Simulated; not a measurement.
# What other settings do to the phonons of PbS(001) slab, 2 layers

Aim: a phonon run on PbS(001) slab, 2 layers at the usual settings, then tests of other inputs against it.

Program: an electronic-structure code. Level of theory: DFT PBEsol, scalar-relativistic, plane waves, PAW. Results are calculated unless marked as measured.

## Step 1: Starting point

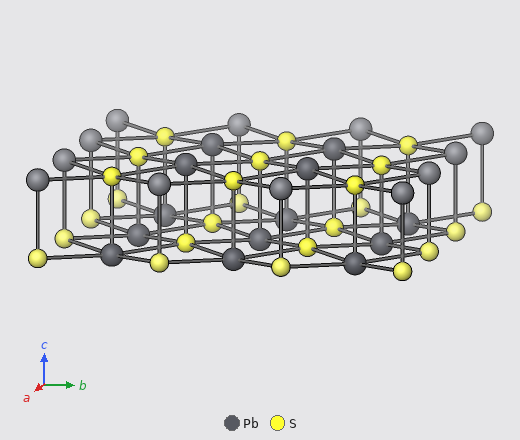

The starting structure, seen slightly off an axis (lead dark grey, sulfur yellow). 2×2×1 cells are drawn. Some periodic images of atoms are drawn too.

The cell holds 4 atoms: 2 Pb and 2 S. Its edges and angles: a = 4.168 Å, b = 4.168 Å, c = 29.740 Å, α = 90.0°, β = 90.0°, γ = 90.0°. Vacuum lies along c.

## Step 2: Zone-centre response

The cell comes from relaxations at this level that are not shown. The zone centre comes first: it holds the modes that light can see, as far as symmetry allows. The response to a homogeneous field gives the Born charges and the dielectric tensor.

The input, input.yaml:

```yaml
crystal:
  lattice:
    - [2.9472499588, 2.9472499588, 0.0]
    - [-2.9472499588, 2.9472499588, 0.0]
    - [0.0, 0.0, 29.74000956]
  atoms:
    - { symbol: Pb, position: [0.0, 0.0, 0.2213236739] }
    - { symbol: Pb, position: [0.5, 0.5, 0.315663376] }
    - { symbol: S, position: [0.5, 0.5, 0.2261371633] }
    - { symbol: S, position: [0.0, 0.0, 0.3108498867] }
  periodic: [true, true, false]
kpoints:
  mp_grid: { grid: [8, 8, 1] }
hamiltonian:
  xc: pbesol
scf:
  occupations: { method: fixed }
output:
  eigenvalues: true
phonons:
  method: dfpt
  dielectric: true
```

Launch:

```console
$ dft run input.yaml --threads 8 --pin off --max-ram 14336MiB --backend cpu --events-out ev --progress --plain --runs-dir out
```

Numbers of over 12 decimals in the logs are rounded to 6 here.

The log of the run:

```text
Warning: phonons.dielectric: true without phonons.rigid_motions: the static dielectric tensor ε⁰ will be withheld (ε∞, Z* and the rows of modes are given); for a crystal or a slab, whose only rigid motions are the translations, set phonons.rigid_motions: translations
Warning: crystal.symmetry: narrowed to the stabiliser of the run's FFT grids — unitary ops 16 → 8. A phonons.method: dfpt run fills in the rows of the dynamical matrix that it does not solve by its symmetry operations, which is exact only for operations that map its FFT grids onto themselves: filled in by any other, the frequencies could depend on the order in which like atoms are typed, or, by more than the grids' own error, on where the crystal sits among the grids' points. Excluded: 8 operations. The run can therefore solve more perturbations, solve them on more k-points, or both, and cost more. [rest of the remark cut]
Engine: dft, aarch64-unknown-linux-gnu
Pseudopotentials: kind: paw
Pseudopotential: Pb, paw, valence charge 14, recommended cutoff 420 eV (normal), Pb.paw
Pseudopotential: S, paw, valence charge 6, recommended cutoff 420 eV (normal), S.paw
Functional definition: PBEsol
  exchange = pbesol_x
  correlation = pbesol_c
Crystal: 4 atoms, lattice volume = 516.660 Å³
Basis set: ecut = 420 eV, 10027 PW (Γ), exchange–correlation on 60×60×400 points (8 copies of the dense FFT grid, shifted against one another)
Bands: 24, of which v1, the nominal top of the filled ones, is band 20 counted from 1 (19 counted from 0)
Symmetry: 16 space group operations
k-points: 21 of 64 (irreducible under 2 space group operations, time reversal used)
Non-local potential: Pb, projectors of the file, l = 0: 2, l = 1: 2, l = 2: 2, l = 3: 2
Non-local potential: S, projectors of the file, l = 0: 2, l = 1: 2, l = 2: 2
PAW form: soft (Blöchl's): semilocal exchange-correlation on the pseudo side does not see the compensation charge
PAW frozen core: Pb, regenerated for the run's functional, and the local potential with it (the file was generated under x = pbe(κ = 0.804, μ = 0.219515), c = pbe(β = 0.066725))
PAW frozen core: S, regenerated for the run's functional, and the local potential with it (the file was generated under x = pbe(κ = 0.804, μ = 0.219515), c = pbe(β = 0.066725))
PAW one-centre angular grid: Pb, 590 points (default); XC on 64 Gauss nodes
PAW one-centre angular grid: S, 110 points (default); XC on 64 Gauss nodes
Initial density: superposition of atomic densities (neutral atoms: chi_scale 0, normalization atom), corrected by the library's trained network
Initial wavefunctions: pseudopotential atomic-orbital guess
Functional: x = pbesol(κ = 0.804, μ = 0.123457), c = pbesol(β = 0.046)
SCF iter   1: F=—  HF=-25281.477243 eV  |F-HF|=—  |Δ(HF+E_count)|=         —  Δρ=1.73e-3  dr2=4.26e-2  ethr=1.77e-3  ⟨swp⟩=7.4  Hψ=2770  notcnv=0  defer=32
preconditioner: auto → Resta (q_TF=auto, 1.781 Å⁻¹)  ε∞=1.6  [insulator: Δε(μ)=1.687 eV  Ē_g=13.878 eV  n_scr=52 (ndim 8)  ℏωp=10.3 eV  f_vac=0.760  ε∞_Penn≈1.6  vacuum switching on, ρ_ref=1.4e-2 e/Å³]
SCF iter   2: F=—  HF=-25281.468097 eV  |F-HF|=—  |Δ(HF+E_count)|=   9.15e-3  Δρ=6.93e-4  dr2=4.32e-3  ethr=1.07e-4  ⟨swp⟩=4.4  Hψ=1234  notcnv=0  defer=42
SCF iter   3: F=—  HF=-25281.467488 eV  |F-HF|=—  |Δ(HF+E_count)|=   6.09e-4  Δρ=2.44e-4  dr2=8.25e-4  ethr=1.08e-5  ⟨swp⟩=3.7  Hψ=1170  notcnv=0  defer=42
SCF iter   4: F=—  HF=-25281.467415 eV  |F-HF|=—  |Δ(HF+E_count)|=   7.31e-5  Δρ=5.82e-5  dr2=2.15e-5  ethr=2.06e-6  ⟨swp⟩=3.0  Hψ=920  notcnv=0  defer=42
SCF iter   5: F=—  HF=-25281.467431 eV  |F-HF|=—  |Δ(HF+E_count)|=   1.60e-5  Δρ=2.21e-5  dr2=4.17e-6  ethr=5.36e-8  ⟨swp⟩=3.4  Hψ=1157  notcnv=0  defer=42
SCF iter   6: F=—  HF=-25281.467434 eV  |F-HF|=—  |Δ(HF+E_count)|=   3.36e-6  Δρ=9.99e-6  dr2=1.30e-6  ethr=1.04e-8  ⟨swp⟩=2.9  Hψ=1081  notcnv=0  defer=42
SCF iter   7: F=—  HF=-25281.467463 eV  |F-HF|=—  |Δ(HF+E_count)|=   2.89e-5  Δρ=1.98e-6  dr2=3.87e-8  ethr=3.26e-9  ⟨swp⟩=3.2  Hψ=1004  notcnv=0  defer=42
SCF iter   8: F=—  HF=-25281.467463 eV  |F-HF|=—  |Δ(HF+E_count)|=   2.23e-8  Δρ=4.45e-7  dr2=8.31e-10  ethr=9.69e-11  ⟨swp⟩=3.1  Hψ=1115  notcnv=0  defer=42
SCF iter   9: F=-25281.467463 eV  HF=-25281.467463 eV  |F-HF|=1.82e-11  |Δ(HF+E_count)|=   1.54e-9  Δρ=9.77e-8  dr2=4.23e-11  ethr=1.00e-12  ⟨swp⟩=20.9  Hψ=5463  notcnv=0
the search or the solves at the SCF's close seem to have found levels that the self-consistency loop had missed (the run counts 1). By its estimate they hold under 1e-12 electrons; where the run keeps them, the occupations were computed again with them
SCF 1 converged in 9 iterations: F = -25281.467463 eV  dr2 = 4.23e-11
  greatest PAW one-centre occupation: 0.981 electrons in one spin orbital (limit 2), on the Pb atom at site 1 (counted from 0), in its partial waves of l = 2
DFPT response loops at Γ: preconditioner auto → none (the input reference at scf.mixing.eps_inf says where Resta's filter doesn't serve); β = 0.50; Broyden in place of MSR1
── the response to a field inside a basis, on 8×8×1 k-points: an SCF that follows is theirs, and a resumed run solves both again ──
Bands: 21, of which v1, the nominal top of the filled ones, is band 20 counted from 1 (19 counted from 0)
k-points: 10 of 64 (irreducible under 8 space group operations)
Initial density: handed on by an earlier stage of this run
Initial wavefunctions: pseudopotential atomic-orbital guess (no wavefunctions were taken with the density)
Eigensolver: Dense (10 Hₖ)
SCF iter   1: F=—  HF=-25281.458697 eV  |F-HF|=—  |Δ(HF+E_count)|=         —  Δρ=5.47e-5  dr2=4.35e-6  ethr=1.00e-1
preconditioner: auto → Resta (q_TF=auto, 1.781 Å⁻¹)  ε∞=1.6  [insulator: Δε(μ)=1.996 eV  Ē_g=12.903 eV  n_scr=52 (ndim 8)  ℏωp=10.3 eV  f_vac=0.762  ε∞_Penn≈1.6  vacuum switching on, ρ_ref=1.2e-2 e/Å³]
SCF iter   2: F=—  HF=-25281.458699 eV  |F-HF|=—  |Δ(HF+E_count)|=   2.21e-6  Δρ=2.61e-5  dr2=8.13e-7  ethr=1.09e-8
SCF iter   3: F=—  HF=-25281.458700 eV  |F-HF|=—  |Δ(HF+E_count)|=   9.91e-7  Δρ=7.62e-6  dr2=2.07e-7  ethr=2.03e-9
SCF iter   4: F=-25281.458700 eV  HF=-25281.458700 eV  |F-HF|=5.86e-10  |Δ(HF+E_count)|=   3.01e-8  Δρ=1.21e-6  dr2=5.43e-9  ethr=5.17e-10
SCF 1 converged in 4 iterations: F = -25281.458700 eV  dr2 = 5.43e-9
DFPT response loops at Γ: mixed as the last ones told, above
SCF converged after 9 iterations
Free energy (F): -25281.467463 eV
Harris-Foulkes:  -25281.467463 eV  (|F-HF|=1.82e-11)
Internal energy: -25281.467463 eV  (E = F + TS)
E sigma→0 (E₀):  -25281.467463 eV
Fermi energy:    -4.474596 eV
--- Per-component energies (eV) ---
  E_band       = -601.149536
  E_kinetic    = 788.129317
  E_local      = -50505.551013  (includes V_loc(G=0)·N_el)
  E_nonlocal   = 761.753807
  E_hartree    = 24734.827952
  E_xc         = -630.332842
  E_vxc        = -439.898484  (∫ρ·V_xc dr)
  E_paw        = -21676.568984  (= ΣΔE_a)
  E_vpaw       = -675.239818  (= ΣTr[D̂ρ^β])
  E_aug_tail   = 0.000096  (compensation charges beyond the density's cutoff)
  E_ewald      = 21246.026073
  E_core_change = 0.248132  (= ΣΔE_core)
  E_smearing   = -0.000000  (= −TS)
  E_closure    = 0.000000  (closes the sum)
  Σ components = -25281.467463   (vs F -25281.467463, Δ=0.00e0)
--- Band table (eV; the first three rows and the last of 21) ---
  k-point 0: bands = [... 16 lower, -7.2121, -6.0832, -6.0832, -4.8321, -2.5697, -0.5093 (-0.5118°), 0.1533, 0.1684]
  k-point 1: bands = [... 16 lower, -7.0074, -5.9817, -5.7789, -4.8818, -2.5094, -0.4817 (-0.4826°), -0.1419, 0.1747]
  k-point 2: bands = [... 16 lower, -6.5331, -5.7287, -5.1083, -5.0630, -2.2782, -1.6680, -0.7432, -0.5063]
  k-point 20: bands = [... 16 lower, -7.5365, -7.5365, -6.0559, -6.0559, -0.3916, -0.3916, 0.7265, 0.7265]
  ° read free of the cell's end (the report's vacuum.weakly_bound_levels)
--- Phonons (Γ-DFPT): 8 representative perturbations + reference, on 21 of 64 k-points (Σ response iterations 41) ---
  ASR residual: 9.478e-5 → 0.000e0 eV/Å²; symmetrization residual: 3.857e-5 eV/Å²
  The last average, over the group as it would stand without the narrowing to the FFT grids, took up to 1.788e-5 eV/Å² of the zone centre's force constants
  ASR residual per site (eV/Å²): 4.00e-5 7.57e-5 9.48e-5 7.53e-5
  Γ frequencies (cm⁻¹): 0.00 0.00 0.00 37.03 37.03 60.87 64.50 64.50 152.84 152.84 212.10 267.56
  ε∞ (high-frequency dielectric tensor):
        3.937728    -0.000000     0.000000
       -0.000000     3.937728    -0.000000
        0.000000    -0.000000     1.178634
  α∞ (the layer's polarisability for a field applied outside it; Å, Gaussian; ε∞ is over the cell's 29.740 Å):
        6.952529    -0.000000     0.000000
       -0.000000     6.952529    -0.000000
        0.000000    -0.000000     0.422762
  ε⁰ (static dielectric tensor): not given — the deck does not say what the cell's rigid motions are, and on a molecule in a box or a wire the rigid rotations would enter the sum over the modes at Γ. For a crystal or a slab, whose only rigid motions are the translations, set phonons.rigid_motions: translations.
  Born effective charges Z* (e; rows j = field, columns β = displacement):
    site 0:
         4.59093   -0.00000    0.00000
         0.00000    4.59093   -0.00000
         0.00000   -0.00000    0.29737
    site 1:
         4.59093   -0.00000   -0.00000
        -0.00000    4.59093    0.00000
        -0.00000   -0.00000    0.29737
    site 2:
        -4.59093    0.00000    0.00000
        -0.00000   -4.59093   -0.00000
         0.00000   -0.00000   -0.29737
    site 3:
        -4.59093    0.00000    0.00000
        -0.00000   -4.59093    0.00000
         0.00000    0.00000   -0.29737
  Z* charge neutrality: 2.207e-2 e pre-enforcement
  solved inside a basis spanned on kpoints, on 8×8×1 k-points, its susceptibility summed on 16×16×2: ε∞ is read to err by 1.5e-2, Z* by 3.3e-2 e (field_mesh: kpoints solves on kpoints); Z* is corrected for what the basis lacks
  optical modes at Γ without the LO–TO term, one row a degenerate level:
      ω (cm⁻¹)  modes    IR ((D/Å)²/amu)
         37.03      2             0.0000
         60.87      1             0.0000
         64.50      2            70.0551
        152.84      2             0.0000
        212.10      1             0.0000
        267.56      1             0.1470
```

Run time: 2.4 min. Hardware: 8 threads of Arm Neoverse N1, shared host; peak memory 2 GiB.

This step gave:

```yaml
gap_on_the_k_mesh: 1.733 eV
sum_rule_residual_before_enforcement: 9.48e-5 eV/Å²
miss_of_the_charge_sum_rule: 0.02207 e
estimated_error_of_the_dielectric_tensor: 0.01502
estimated_error_of_the_born_charges: 0.03324 e
point_group: 4/mmm
area_per_atom: 4.343 Å²
highest_optical_mode_at_the_zone_centre_no_lo_to_term: 267.6 cm⁻¹
lowest_optical_zone_centre_mode: 37.03 cm⁻¹
largest_born_charge_third_of_the_trace: 3.160 e
```

Without the LO-TO term. Patterns of degenerate modes are one choice out of their space. The modes at Γ (shares of kinetic energy by element, %):

```csv
mode,frequency (cm⁻¹),symmetry,Pb %,S %
1,0.0,acoustic,87,13
2,0.0,acoustic,87,13
3,0.0,acoustic,87,13
4,37.0,Eg,99,1
5,37.0,Eg,99,1
6,60.9,A1g,88,12
7,64.5,Eu,13,87
8,64.5,Eu,13,87
9,152.8,Eg,1,99
10,152.8,Eg,1,99
11,212.1,A1g,12,88
12,267.6,A2u,13,87
```

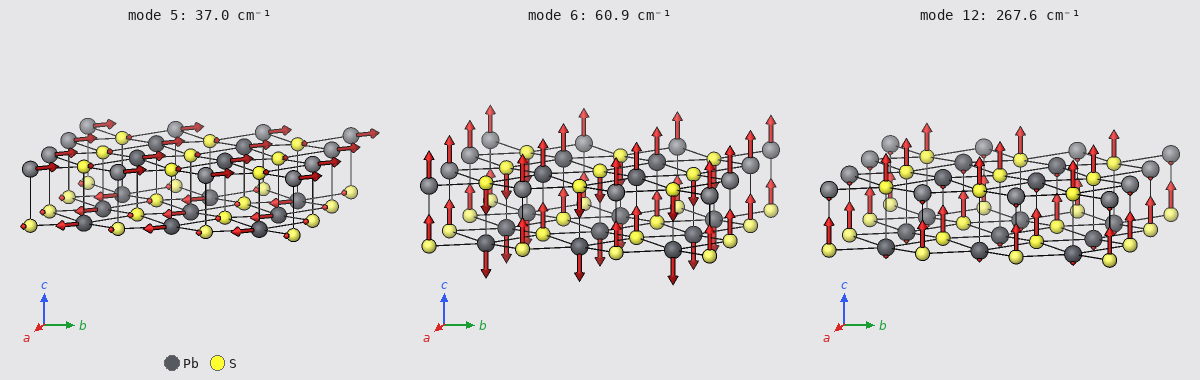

Displacement patterns of modes 5, 6 and 12 at Γ; arrows are exaggerated. 2×2×1 cells are drawn. Some periodic images of atoms are drawn too.

Before it was imposed, the acoustic sum rule was missed by 9.5e-5 eV/Å² and the charge sum rule by 0.022 e. Small misses are needed for a sound result but don't prove that mesh and cutoff are converged. The lowest optical mode is real, 37.0 cm⁻¹.

## Step 3: Phonons on a q mesh

Stability and thermal properties need the whole zone. Linear response on a 4×4×1 q mesh gives force constants as far as a supercell of that size would, and the tensors from the zone-centre run are typed in so that the long-range dipole term is interpolated apart.

input.yaml, the sections that differ from step 2:

```yaml
phonons:
  method: dfpt
  qmesh: [4, 4, 1]
  temperatures: { t_max: 1000, t_step: 50 }
  qpath:
    path: [[0.0, 0.0, 0.0], [0.0, 0.5, 0.0], [0.5, 0.5, 0.0], [0.0, 0.0, 0.0]]
    npoints: 10
  isolated: true
  non_analytic_term:
    high_frequency_dielectric_tensor: [[3.9377, 0.0, 0.0], [0.0, 3.9377, 0.0], [0.0, 0.0, 1.1786]]
    born_effective_charges:
      - { species: Pb, tensor: [[4.5909, 0.0, 0.0], [0.0, 4.5909, 0.0], [0.0, 0.0, 0.2974]] }
      - { species: Pb, tensor: [[4.5909, 0.0, 0.0], [0.0, 4.5909, 0.0], [0.0, 0.0, 0.2974]] }
      - { species: S, tensor: [[-4.5909, 0.0, 0.0], [0.0, -4.5909, 0.0], [0.0, 0.0, -0.2974]] }
      - { species: S, tensor: [[-4.5909, 0.0, 0.0], [0.0, -4.5909, 0.0], [0.0, 0.0, -0.2974]] }
    source: "zone-centre run at this cell"
# crystal, kpoints, hamiltonian, scf, output: as in step 2
```

The log of the run:

```text
Warning: phonons: the dynamical matrix that this run interpolates holds no multipole term above the dipole-dipole one, and a site of this crystal is no centre of inversion, so its interpolated transverse optical and acoustic branches and sound speeds can stay off near Gamma, and the density of states and the thermodynamics with them. What a run solves at a wave vector of phonons.qpoints, Gamma apart, where the deck admits one, is free of this, and under fd what a larger phonons.supercell samples
[...]
Crystal: 4 atoms, lattice volume = 516.660 Å³
Basis set: ecut = 420 eV, 10027 PW (Γ), exchange–correlation on 60×60×400 points (8 copies of the dense FFT grid, shifted against one another)
Bands: 24, of which v1, the nominal top of the filled ones, is band 20 counted from 1 (19 counted from 0)
Symmetry: 16 space group operations
k-points: 15 of 64 (irreducible under 8 space group operations)
[...]
SCF iter   1: F=—  HF=-25281.477435 eV  |F-HF|=—  |Δ(HF+E_count)|=         —  Δρ=1.74e-3  dr2=4.30e-2  ethr=1.77e-3  ⟨swp⟩=7.4  Hψ=1997  notcnv=0  defer=24
[...]
SCF iter  10: F=-25281.467463 eV  HF=-25281.467463 eV  |F-HF|=7.28e-12  |Δ(HF+E_count)|=  7.28e-12  Δρ=2.38e-8  dr2=3.26e-12  ethr=1.00e-12  ⟨swp⟩=20.3  Hψ=3380  notcnv=0
[...]
SCF 1 converged in 10 iterations: F = -25281.467463 eV  dr2 = 3.26e-12
[...]
NSCF: frozen V_eff on 15 k-points
[...]
DFPT response loops at q = (0, 0, 0) (fractional): preconditioner auto → none (the input reference at scf.mixing.eps_inf says where Resta's filter doesn't serve); β = 0.50; Broyden in place of MSR1
[...]
SCF converged after 10 iterations
Free energy (F): -25281.467463 eV
[...]
Internal energy: -25281.467463 eV  (E = F + TS)
E sigma→0 (E₀):  -25281.467463 eV
Fermi energy:    -4.474601 eV
[...]
--- Band table (eV; the first three rows and the last of 15) ---
  k-point 0: bands = [... 16 lower, -7.2121, -6.0832, -6.0832, -4.8321, -2.5697, -0.5093 (-0.5118°), 0.1533, 0.1685]
  k-point 1: bands = [... 16 lower, -7.0074, -5.9817, -5.7789, -4.8818, -2.5094, -0.4817 (-0.4826°), -0.1419, 0.1747]
  k-point 2: bands = [... 16 lower, -6.5331, -5.7287, -5.1083, -5.0630, -2.2782, -1.6680, -0.7432, -0.5063]
  k-point 14: bands = [... 16 lower, -7.5365, -7.5365, -6.0559, -6.0559, -0.3916, -0.3916, 0.7265, 0.7265]
  ° read free of the cell's end (the report's vacuum.weakly_bound_levels)
--- Phonons (Γ-DFPT): 8 representative perturbations + reference (Σ response iterations 38) ---
  ASR residual: 1.191e-4 → 0.000e0 eV/Å²; symmetrization residual: 1.392e-5 eV/Å²
[...]
ASR residual per site (eV/Å²): 1.32e-5 1.35e-5 1.19e-4 1.03e-4
[...]
--- Phonons (arbitrary-q DFPT): 6 irreducible q on the 4×4×1 mesh ---
  q = [0.0000, 0.0000, 0.0000] (star 1, of the zone-centre solve; hermiticity 4.00e-6, symmetrization 1.11e-12, taken by the last average 3.31e-7): -0.00 0.00 0.00 37.03 37.03 60.87 64.50 64.50 152.84 152.84 212.10 267.56
  q = [0.0000, 0.2500, 0.0000] (star 4, 8 solved perturbations in 416 linear systems a pass and spin channel, the states on 64 of 64 k-point pairs; hermiticity 7.04e-6, symmetrization 3.75e-10, taken by the last average 8.02e-7): 22.07 34.73 44.95 48.94 70.47 72.75 159.87 165.85 175.02 210.97 232.04 258.24
[...]
q = [0.2500, 0.2500, 0.0000] (star 4, 12 solved perturbations on 36 of 64 k-point pairs; hermiticity 7.94e-6, symmetrization 4.88e-10, taken by the last average 7.77e-7): 28.82 34.24 49.52 50.07 72.14 80.52 94.49 157.96 195.92 201.64 232.86 246.73
[...]
sum rule: each row above includes the acoustic sum rule's correction from the zone centre's row sums; it moved no ω² by more than (1.00 cm⁻¹)²
  mesh force constants: q→R imaginary residual 1.56e-18; ASR residual 1.191e-4 → 0.000e0 eV/Å²; symmetrization residual 7.105e-15 eV/Å²
  interpolated dispersion: 31 rows × 12 modes
  density of states and harmonic sums: on the 16×16×1 q-mesh, interpolated from the force constants of a 4×4×1 supercell (with the dipole–dipole term of supplied tensors)
  largest difference from the sums on the solved wave vectors: F 5.79e-2 eV, S 7.30e-5 and C_V 1.51e-5 eV/K
  zero-point energy: 0.091227 eV/cell   skipped modes (ω ≤ 0): 3   left out of the sums: 9.77e-4 of the cell's modes: C_V's classical limit lies that fraction below 3 k_B per atom; for a crystal, a wire or a layer, F and S can be off by more, and a phonons.interpolated_qmesh denser along its periods is the remedy for the sampling
```

Wall time 13 min (8 threads); peak memory 2.9 GiB.

Numbers from this step:

```yaml
sum_rule_residual_before_enforcement: 1.19e-4 eV/Å²
lowest_frequency_on_the_path: 0 cm⁻¹
highest_frequency_on_the_path_or_at_a_solved_wavevector: 267.6 cm⁻¹
mean_frequency: 122.2 cm⁻¹
lowest_mode_on_the_q_mesh_acoustic_modes_at_gamma_apart: 22.07 cm⁻¹
zero_point_energy_per_atom: 22.81 meV
heat_capacity_at_300_k: 23.95 J/(mol atoms K)
vibrational_entropy_at_300_k: 45.15 J/(mol atoms K)
```

Frequencies (cm⁻¹) solved at each irreducible wavevector; negative means imaginary. Frequencies by wavevector, by row:

```csv
q in reciprocal lattice units,star,mode 1,mode 2,mode 3,mode 4,mode 10,mode 11,mode 12
0 0 0,1,0,0,0,37,152.8,212.1,267.6
0 0.25 0,4,22.1,34.7,45,48.9,211,232,258.2
0 -0.5 0,2,42.3,42.3,49.5,49.5,202.1,246.6,246.6
0.25 0.25 0,4,28.8,34.2,49.5,50.1,201.6,232.9,246.7
0.25 -0.5 0,4,39.4,39.4,48.5,48.5,182.4,236,236
-0.5 -0.5 0,1,40,40,43.2,43.2,163.3,225.9,225.9
```

Symmetry leaves 6 wavevectors to solve. The lowest mode among them, the acoustic zeros apart, lies at q = (0, 0.25, 0) and is real, 22.1 cm⁻¹.

[end of part 1 of 2]

[Logs are printed without paths, hosts, clocks, repeated set-up lines and the standing remarks that a program may print on its own settings, such as how far it seeks lower states.]

[Hosts, paths, dates, database ids (printed as entryN), source tags and the programs' standing remarks are cut or masked in the printed files.]
